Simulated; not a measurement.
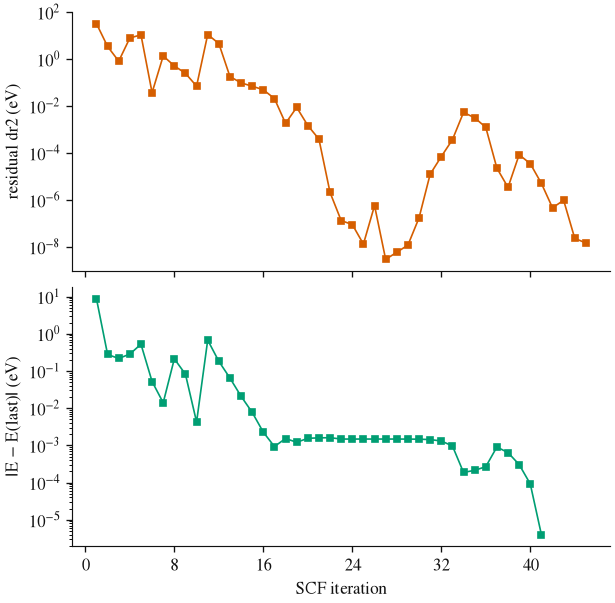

The plot shows the SCF iterations of a calculation: density residual dr2, distance of the Harris–Foulkes energy from its last value. Energy differences below 3 × 10⁻⁶ eV aren't drawn. dr2 is the charge part; the magnetisation has a residual of its own.

Mg3H2O3 (8 atoms in the cell), run with an electronic-structure code.

```
crystal:
  lattice:
    - [18.4, 0.0, 0.0]
    - [0.0, 9.3, 0.0]
    - [0.0, 0.0, 3.2785774043]
  atoms:
    - { symbol: Mg, position: [0.3494235012, 0.5, 0.0], spin: 1.0 }
    - { symbol: Mg, position: [0.5074333348, 0.5, 0.5] }
    - { symbol: Mg, position: [0.665890875, 0.5, 0.0], spin: -1.0 }
    - { symbol: O, position: [0.2940497417, 0.5, 0.5], spin: 1.0 }
    - { symbol: O, position: [0.4500890512, 0.5, 0.0] }
    - { symbol: O, position: [0.6087178088, 0.5, 0.5], spin: -1.0 }
    - { symbol: H, position: [0.7606246176, 0.5, 0.0] }
    - { symbol: H, position: [0.2414884611, 0.5, 0.5] }
  symmetry: { detect: false }
basis:
  ecutwfc: "700 eV"
kpoints:
  mp_grid: { grid: [1, 1, 16] }
hamiltonian:
  xc: pbe
scf:
  occupations: { method: gaussian, width: 0.05 }
output:
  forces: true
  eigenvalues: true
  stress: true
magnetization:
  spin_polarized: true
```

Launched with:
```bash
dft run input.yaml --threads 4 --pin off --max-ram 11264MiB --backend cpu --events-out ev --progress --plain --runs-dir out
```

Did the calculation converge?

Answer. It did not finish: the time limit cut it off after 45 iterations. The residual goes from 30 at the first step to 1.5 × 10⁻⁸ at the last. After iteration 44 the program gave up density mixing and went on by direct minimisation of the free energy. The program keeps the magnetisation out of the quasi-Newton mixer until iteration 7 and then restarts the mixer with it.
